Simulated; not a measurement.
The system is BaH2 (model cell, started as rutile), space group Amm2.

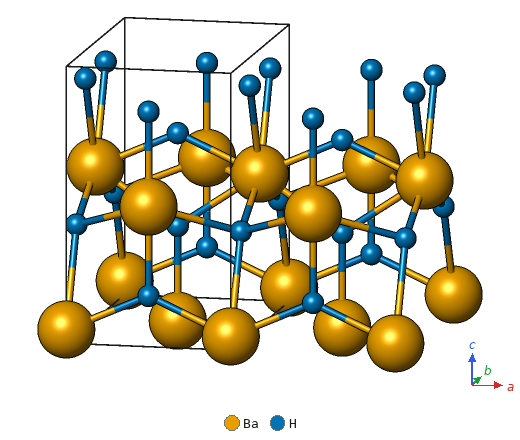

The structure (barium orange, hydrogen blue). 2×1×1 conventional cells are drawn. Some periodic images of atoms are drawn too.

```yaml
crystal:
  lattice:
    - [5.19855, -0.14860, 0.00000]
    - [-0.14860, 5.19855, 0.00000]
    - [0.00000, 0.00000, 4.52272]
  atoms:
    - { symbol: Ba, position: [0.04976, 0.95024, 0.00000] }
    - { symbol: Ba, position: [0.50591, 0.49409, 0.50000] }
    - { symbol: H, position: [0.22411, 0.42790, 0.00000] }
    - { symbol: H, position: [0.57210, 0.77589, 0.00000] }
    - { symbol: H, position: [0.84847, 0.15153, 0.50000] }
    - { symbol: H, position: [0.18339, 0.81661, 0.50000] }
```

Computed with an electronic-structure code: DFT PBEsol, scalar-relativistic, plane waves, PAW. Run with cutoff 420 eV, 4×4×6 k-mesh, fixed occupations. With the field response the log warns that the k mesh is coarse for the force constants too, so the frequencies may not be converged. Spin-orbit coupling is left out, which can matter for the heavy elements here. The starting cell was built on a prototype and not taken from a measurement, so the phase need not exist.

Give the Born charge (rows field, columns displacement) at this level of theory.

Neutrality makes the Born charges add up to zero. The most electronegative element, H, alone carries negative charge. Symmetry leaves 5 kinds of site among the 6 atoms, and equivalent atoms share their principal values. Mean Born charge (rows field, columns displacement): Ba1 1.99, Ba2 2.34, H3 -1.04, H5 -1.18, H6 -1.08 e.

Born charge (rows field, columns displacement) (e), principal values of the symmetric part by kind of site:

| atom | atoms with these values | low | middle | high | mean |
| --- | --- | --- | --- | --- | --- |
| Ba1 | 1 | 1.81 | 1.89 | 2.27 | 1.99 |
| Ba2 | 1 | 2.14 | 2.38 | 2.50 | 2.34 |
| H3 | 2 | -1.16 | -1.16 | -0.79 | -1.04 |
| H5 | 1 | -1.21 | -1.19 | -1.13 | -1.18 |
| H6 | 1 | -1.24 | -1.11 | -0.90 | -1.08 |

In full for H3:

```
-0.82 -0.12  0.00
-0.09 -1.13  0.00
 0.00  0.00 -1.16
```

Cost of the run (DFPT phonons and Raman tensors, PBEsol, BaH2, 6 atoms, k-mesh 4×4×6, cutoff 420 eV): 98 s of wall time on 8 threads of Arm Neoverse V2, shared host.

[Logs are printed without paths, hosts, clocks, repeated set-up lines and the standing remarks that a program may print on its own settings, such as how far it seeks lower states.]

[Hosts, paths, dates, database ids (printed as entryN), source tags and the programs' standing remarks are cut or masked in the printed files.]
